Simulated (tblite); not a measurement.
# Molecular dynamics of C₂H₃Al

The run: molecular dynamics of C₂H₃Al (ethynylalumane). Method and program: GFN2-xTB Langevin dynamics, gas phase (tblite 0.8.0).

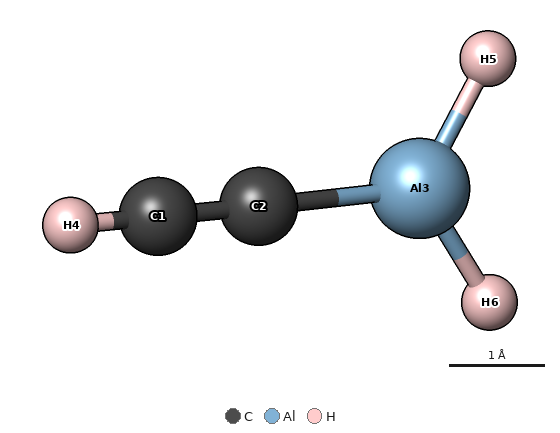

The structure as given in the input (ball-and-stick view, seen at a tilt; atoms are numbered from 1 in the order of the input). Sticks mark near contacts. Bond lengths as drawn: Al–C 1.94 Å, Al–H 1.55 Å, C–C 1.21 Å and C–H 1.06 Å.

Input:
```
{"job": {"dt": 1.5, "steps": 8000, "equilibration": 400, "friction": 0.005, "h_mass": 4.0, "temperature": 150, "xc": "GFN2-xTB", "basis": "xTB", "kind": "md"}, "charge": 0, "multiplicity": 1}
C      1.871770    -0.217912    -0.049857
C      0.667218    -0.069594    -0.032128
Al    -1.263299     0.151841     0.008077
H      2.919763    -0.346542    -0.065858
H     -2.186295    -0.762967     0.853534
H     -1.996668     1.253134    -0.800065
```

The first line tells a small driver script what to run in tblite; the rest is the geometry in Å.

Command:
```bash
OMP_NUM_THREADS=1 python <driver script> task.json out
```

The program's output:
```
t/fs     T/K   E - E0/eV
     0.0     95.1     0.0000
   525.0    141.2     0.1219
  1050.0    130.2     0.1447
  1575.0    102.8     0.0712
  2100.0    137.7     0.0869
  2625.0     57.3     0.0536
  3150.0    199.7     0.0510
  3675.0     89.9     0.0748
  4200.0    184.5     0.0579
  4725.0     79.8     0.0588
  5250.0    182.5     0.0803
  5775.0    140.6     0.1249
  6300.0    199.1     0.0885
  6825.0    120.1     0.0739
  7350.0    141.6     0.0712
  7875.0     56.9     0.0687
  8400.0    118.9     0.0754
  8925.0    112.1     0.0547
  9450.0    130.4     0.0995
  9975.0    229.7     0.0507
 10500.0    116.1     0.0377
 11025.0    102.0     0.0348
 11550.0    149.2     0.0641
 12075.0    184.8     0.0306
 12600.0    204.7     0.0546
```

Trajectory as extended XYZ (Å, eV, eV/Å), 25 frames, from step=0 to step=8400:
```
6
Properties=species:S:1:pos:R:3:forces:R:3 step=0 time_fs=0.0 energy=-184.83699 temperature=95.1
C     1.8718   -0.2179   -0.0499   -0.0010  -0.0010   0.0000
C     0.6672   -0.0696   -0.0321    0.0010  -0.0020   0.0010
Al   -1.2633    0.1518    0.0081   -0.0010  -0.0010   0.0010
H     2.9198   -0.3465   -0.0659    0.0000   0.0030  -0.0010
H    -2.1863   -0.7630    0.8535   -0.0010   0.0010  -0.0010
H    -1.9967    1.2531   -0.8001    0.0020   0.0000   0.0000
6
Properties=species:S:1:pos:R:3:forces:R:3 step=350 time_fs=525.0 energy=-184.71508 temperature=141.2
C     1.7125   -0.0854   -0.7765   -2.6560  -1.1680   1.6720
C     0.7461   -0.5394   -0.1781    0.4990   0.4520  -0.1950
Al   -0.8838   -0.8319    0.8725   -0.4990   0.1340  -0.2380
H     2.5136    0.2297   -1.2871    1.9560   0.7560  -1.2530
H    -1.1408   -2.0832    1.7883    0.1020   0.2210  -0.0830
H    -2.1586    0.1784    0.7713    0.5980  -0.3940   0.0970
6
Properties=species:S:1:pos:R:3:forces:R:3 step=700 time_fs=1050.0 energy=-184.69228 temperature=130.2
C     1.2262    0.2245    0.6421   -0.6340  -1.2030   0.6410
C     0.5281   -0.6315    1.2190    1.6740   2.1500  -1.3140
Al   -0.1840   -2.0045    2.3883    0.4880  -0.3150  -0.3250
H     1.8856    0.9242    0.1000   -1.0320  -0.9030   0.7210
H     0.5962   -3.4046    2.3828   -0.4030   0.3850   0.1540
H    -1.4049   -1.7865    3.2971   -0.0930  -0.1140   0.1230
6
Properties=species:S:1:pos:R:3:forces:R:3 step=1050 time_fs=1575.0 energy=-184.76584 temperature=102.8
C     0.7167    0.9363    2.1479    0.0640   0.9840  -0.0170
C     0.6068   -0.2660    2.2366   -0.2420  -0.4600   0.2210
Al    0.0540   -1.9936    2.9546    0.0860  -0.4040  -0.3440
H     0.8361    1.9975    2.0528    0.0160  -0.5580  -0.0630
H    -0.7693   -3.0917    2.1089    0.2330   0.4040   0.3720
H     0.4827   -2.4067    4.4048   -0.1570   0.0330  -0.1700
6
Properties=species:S:1:pos:R:3:forces:R:3 step=1400 time_fs=2100.0 energy=-184.75012 temperature=137.7
C    -0.0472    1.7038    2.5368    0.2380   1.0590   0.1460
C    -0.3464    0.5460    2.4176   -0.0800  -1.2720  -0.2090
Al   -0.7566   -1.3539    2.3591   -1.1180  -0.1240  -0.0990
H     0.1829    2.7232    2.6546    0.0420   0.1770  -0.0160
H    -1.9735   -1.9279    1.4282    0.7070   0.2040   0.2790
H    -0.2318   -2.3761    3.3940    0.2110  -0.0440  -0.1020
6
Properties=species:S:1:pos:R:3:forces:R:3 step=1750 time_fs=2625.0 energy=-184.78339 temperature=57.3
C     0.5902    1.3596    2.9301    1.3820   1.5300   0.4600
C    -0.2789    0.5698    2.7069   -1.1740  -1.0850  -0.3140
Al   -1.3982   -0.9630    2.4328   -0.0540  -0.1370  -0.2690
H     1.2805    2.1299    3.1507    0.0520  -0.0580  -0.0530
H    -2.1535   -1.2724    1.1382   -0.1500   0.0450  -0.2280
H    -1.5390   -2.0516    3.4721   -0.0570  -0.2960   0.4040
6
Properties=species:S:1:pos:R:3:forces:R:3 step=2100 time_fs=3150.0 energy=-184.78598 temperature=199.7
C     0.8126    1.9218    3.4756   -1.0230  -0.7290   0.0680
C    -0.0830    1.0900    3.5649    0.8340   0.8370  -0.1330
Al   -1.3476   -0.3252    3.1960   -0.2250   0.0260   0.4790
H     1.5226    2.6950    3.4285    0.2040   0.0750   0.0570
H    -2.7276   -0.5980    3.8919    0.1370   0.1310  -0.0720
H    -0.9684   -1.3503    2.1578    0.0720  -0.3400  -0.4000
6
Properties=species:S:1:pos:R:3:forces:R:3 step=2450 time_fs=3675.0 energy=-184.76218 temperature=89.9
C     1.2400    2.6950    4.4229   -0.4590  -0.4680   0.2340
C     0.5569    1.6829    4.2829    0.7330   0.9260   0.1040
Al   -0.3558   -0.0532    4.2884   -0.3350  -0.0960   0.4250
H     1.7869    3.6033    4.6388   -0.4180  -0.7370  -0.3400
H    -1.6222   -0.3929    5.2264    0.4110   0.2490  -0.3320
H     0.0811   -1.3201    3.5023    0.0670   0.1270  -0.0900
6
Properties=species:S:1:pos:R:3:forces:R:3 step=2800 time_fs=4200.0 energy=-184.77913 temperature=184.5
C     1.4095    2.2086    4.7827    0.6050   0.6330   0.4790
C     0.3705    1.5846    4.8541    0.2390   0.1450  -0.0780
Al   -1.2336    0.5413    5.0521   -0.0900  -0.1160   0.5190
H     2.2871    2.8294    4.8926   -0.5910  -0.5410  -0.3400
H    -1.8686   -0.1716    3.8858   -0.2630  -0.2190  -0.4170
H    -1.9521    0.2979    6.4286    0.1000   0.0980  -0.1640
6
Properties=species:S:1:pos:R:3:forces:R:3 step=3150 time_fs=4725.0 energy=-184.77819 temperature=79.8
C     1.5176    2.4023    4.6962    0.6110  -0.0520  -0.5670
C     0.4721    1.8057    4.8666   -0.0310   0.1980   0.2480
Al   -1.2754    0.9797    5.1337   -0.1330  -0.0960  -0.0490
H     2.4708    2.7947    4.3753   -0.6970  -0.1370   0.4360
H    -1.7977    0.0625    3.9891   -0.0110   0.0410   0.0950
H    -2.2761    1.1035    6.3507    0.2600   0.0460  -0.1630
6
Properties=species:S:1:pos:R:3:forces:R:3 step=3500 time_fs=5250.0 energy=-184.75665 temperature=182.5
C     1.2349    2.1823    4.0969    1.2620   0.6740  -0.7550
C     0.2090    1.7033    4.5092   -0.7080  -0.2780   0.3360
Al   -1.6420    1.3219    4.9310   -0.5890  -0.2590  -0.1350
H     2.1284    2.6020    3.6694   -0.4550  -0.3270   0.3900
H    -2.4340    0.0907    4.2258    0.2920   0.5100   0.3800
H    -2.4948    2.2752    5.8777    0.1990  -0.3210  -0.2160
6
Properties=species:S:1:pos:R:3:forces:R:3 step=3850 time_fs=5775.0 energy=-184.71209 temperature=140.6
C     0.8959    3.2705    4.9710    2.3110   0.3990  -0.6790
C    -0.1120    2.7813    5.4093   -1.0700  -0.5560   0.3860
Al   -1.4135    1.5728    6.2142    0.4080   0.7110  -0.1430
H     1.8932    3.5627    4.6279   -1.2420  -0.0130   0.2790
H    -0.9674    0.1732    6.5514    0.0480  -0.5510   0.0800
H    -2.8027    2.0081    6.6318   -0.4540   0.0110   0.0770
6
Properties=species:S:1:pos:R:3:forces:R:3 step=4200 time_fs=6300.0 energy=-184.74852 temperature=199.1
C     0.9272    3.7656    5.5904   -0.3380  -0.3000  -0.0110
C     0.4212    2.7239    5.9915    0.6350   1.3620  -0.2110
Al   -0.6353    1.2540    6.6405   -0.2550  -0.2410  -0.2220
H     1.3249    4.6781    5.1771   -0.1530  -0.6790   0.3280
H    -0.6254    0.0452    5.6505   -0.1330  -0.0610   0.3380
H    -1.5685    1.2424    7.9190    0.2450  -0.0820  -0.2220
6
Properties=species:S:1:pos:R:3:forces:R:3 step=4550 time_fs=6825.0 energy=-184.76313 temperature=120.1
C     1.7512    2.3486    5.0069   -0.5650  -0.5360   0.2890
C     0.9946    1.8991    5.8479    0.2140   0.2420  -0.2390
Al   -0.4252    1.2707    7.0025    0.3980   0.3340   0.9280
H     2.3583    2.5806    4.1899    0.4020   0.3130  -0.2090
H    -1.6113    0.5284    6.4264   -0.3680  -0.2190  -0.1170
H    -0.4093    1.5054    8.6084   -0.0800  -0.1340  -0.6520
6
Properties=species:S:1:pos:R:3:forces:R:3 step=4900 time_fs=7350.0 energy=-184.76583 temperature=141.6
C     0.4804    2.1551    4.0925    0.2450  -0.0180   0.1500
C     0.4949    2.0678    5.3123   -0.1590  -0.2730  -0.4780
Al    0.5100    1.2396    7.1022    0.3650  -0.0930  -0.3870
H     0.5612    2.2698    3.0249   -0.1590   0.0220   0.7140
H     0.3252    1.9800    8.4445   -0.1130   0.0410   0.0370
H     0.8818   -0.2940    7.2503   -0.1780   0.3220  -0.0350
6
Properties=species:S:1:pos:R:3:forces:R:3 step=5250 time_fs=7875.0 energy=-184.76832 temperature=56.9
C    -1.2859    2.6873    3.6735   -0.6520   0.8740  -1.5280
C    -0.9366    2.1945    4.7102    0.7290  -0.8820   1.3940
Al   -0.2365    1.3871    6.3672   -0.5610   0.2430   0.0710
H    -1.6495    3.1700    2.7907    0.1870  -0.2540   0.3550
H     0.2737    2.3877    7.4743    0.0870  -0.3330  -0.1710
H    -0.3815   -0.1474    6.7539    0.2100   0.3530  -0.1200
6
Properties=species:S:1:pos:R:3:forces:R:3 step=5600 time_fs=8400.0 energy=-184.76161 temperature=118.9
C    -1.7922    3.7871    4.0774   -0.2160  -0.0480  -0.2020
C    -0.7159    3.4307    4.5239   -0.4290  -0.0260   0.0950
Al    0.5850    2.5108    5.6474    0.2510  -0.2860  -0.2520
H    -2.7143    4.0822    3.6110    0.5920  -0.0600   0.2590
H     1.5520    3.3119    6.5866   -0.1370  -0.2130  -0.0380
H     0.7572    0.9031    5.5788   -0.0610   0.6330   0.1380
6
Properties=species:S:1:pos:R:3:forces:R:3 step=5950 time_fs=8925.0 energy=-184.78228 temperature=112.1
C    -1.7239    4.2214    5.6221   -0.4690   0.1090   0.1050
C    -0.8022    3.4659    5.3667   -0.2700   0.3310  -0.1740
Al    0.6412    2.4324    4.5462   -0.1940   0.1180   0.5680
H    -2.5867    4.8264    5.8806    0.8280  -0.4920  -0.1650
H     0.5119    1.8419    3.1233    0.1270  -0.0190  -0.0480
H     1.9147    2.1631    5.4122   -0.0230  -0.0470  -0.2860
6
Properties=species:S:1:pos:R:3:forces:R:3 step=6300 time_fs=9450.0 energy=-184.73748 temperature=130.4
C    -1.5786    5.7241    5.0747    0.3880  -1.6020  -0.4410
C    -1.3082    4.5561    4.8085   -0.2990   1.3790   0.4450
Al   -0.4533    3.0154    4.0348    0.2850  -0.0330  -0.6890
H    -1.8443    6.7109    5.2842   -0.1690   0.4260   0.1800
H    -0.5036    1.5300    4.3321   -0.1950  -0.3940   0.4260
H     0.4509    3.1667    2.7747   -0.0100   0.2230   0.0790
6
Properties=species:S:1:pos:R:3:forces:R:3 step=6650 time_fs=9975.0 energy=-184.78631 temperature=229.7
C    -2.8302    4.8873    5.4508   -0.2080  -0.1540   0.2800
C    -1.9904    4.4998    4.6553   -0.2550   0.0400   0.3570
Al   -0.7712    3.6302    3.3964    0.1450  -0.0880   0.1070
H    -3.5760    5.1665    6.1845    0.6400  -0.0820  -0.6650
H     0.4382    2.6441    3.7249   -0.3300   0.2740   0.0340
H    -0.9711    3.8551    1.8873    0.0080   0.0090  -0.1120
6
Properties=species:S:1:pos:R:3:forces:R:3 step=7000 time_fs=10500.0 energy=-184.79929 temperature=116.1
C    -3.5401    3.3439    4.7299    0.4650   0.2790  -0.0670
C    -2.5673    4.0489    4.5505    0.1000  -0.0770  -0.1360
Al   -0.8139    4.7264    4.0285   -0.1850  -0.3600  -0.2310
H    -4.3818    2.7561    4.9133   -0.4570  -0.2180   0.1040
H    -0.0464    5.7058    4.9129    0.1900   0.2010   0.0650
H    -0.1017    4.2111    2.7130   -0.1130   0.1760   0.2650
6
Properties=species:S:1:pos:R:3:forces:R:3 step=7350 time_fs=11025.0 energy=-184.80215 temperature=102.0
C    -3.4655    3.4775    4.3743   -0.2980  -0.0210   0.0300
C    -2.6301    4.3414    4.2130    0.3310   0.0950  -0.0030
Al   -0.8932    5.2199    4.1582    0.1250  -0.0270  -0.0910
H    -4.2822    2.8204    4.5045    0.0240  -0.0460  -0.0180
H     0.1828    4.8398    5.2209   -0.0760   0.0810  -0.0570
H    -0.4080    6.2412    3.0721   -0.1060  -0.0820   0.1400
6
Properties=species:S:1:pos:R:3:forces:R:3 step=7700 time_fs=11550.0 energy=-184.77294 temperature=149.2
C    -3.3919    3.8458    3.1633   -0.9250  -1.4170  -0.8980
C    -2.8277    4.8183    3.6052    0.1710   0.0730   0.1580
Al   -1.8123    6.2633    4.3620    0.1780   0.7310  -0.0910
H    -3.9231    3.0053    2.6981    0.6300   0.9890   0.6260
H    -1.8605    6.6174    5.8879    0.1150  -0.0550  -0.1820
H    -0.9780    7.2455    3.4096   -0.1690  -0.3200   0.3870
6
Properties=species:S:1:pos:R:3:forces:R:3 step=8050 time_fs=12075.0 energy=-184.80644 temperature=184.8
C    -3.5029    3.1027    4.3250   -0.0330  -0.1900  -0.0220
C    -3.1054    4.2010    4.0124    0.1540   0.9420  -0.2530
Al   -2.7237    6.0524    3.4174    0.3900  -0.8740  -0.0220
H    -3.8133    2.1310    4.5701   -0.0650  -0.2320   0.1180
H    -3.7217    7.1749    3.6263   -0.2290   0.3350   0.0530
H    -1.3889    6.4113    2.6667   -0.2170   0.0200   0.1260
6
Properties=species:S:1:pos:R:3:forces:R:3 step=8400 time_fs=12600.0 energy=-184.78241 temperature=204.7
C    -3.1695    2.6366    5.0504    0.3630   1.2800  -1.0910
C    -2.9136    3.4794    4.1957   -0.1570  -0.7090   0.7240
Al   -2.6111    4.6946    2.6821    0.0340  -0.4830   0.1810
H    -3.3828    1.9830    5.8390   -0.0730  -0.2890   0.1990
H    -3.8246    4.8448    1.7226    0.1690   0.2170  -0.0480
H    -1.2258    5.3748    2.3414   -0.3360  -0.0160   0.0360
```

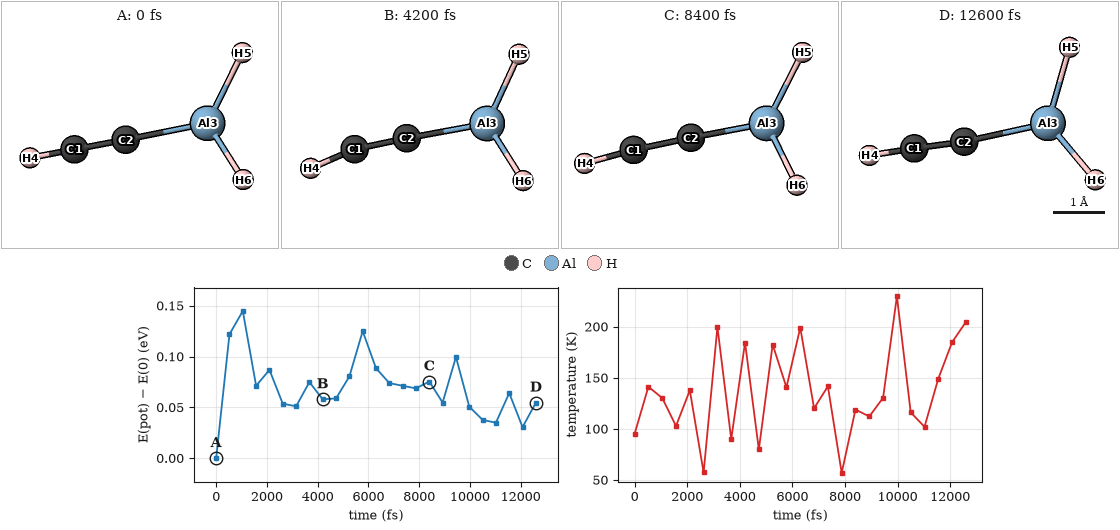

Frames of the molecular dynamics (ball-and-stick, seen at a tilt) above the curves, on which the letters mark them. The trajectory kept here has 25 frames over 12600 fs. The temperature starts at 95 K, ranges from 57 to 230 K and averages 144 K over the second half. The potential energy ends 0.055 eV above its first value. After an unweighted best fit of the last frame on the first, the root-mean-square displacement is 0.10 Å, and H5 has moved furthest (0.16 Å).

Key numbers:

| quantity | value |
| --- | --- |
| outcome | finished |
| mean temperature over the second half | 144 K |
| trajectory | 25 frames kept, 12600 fs |
| hardware | 1 CPU thread, shared host |
| wall time | 22 s |
| peak memory | 0.31 GiB |

Hardware: one thread of Arm Neoverse V1. The machine was shared with other jobs.
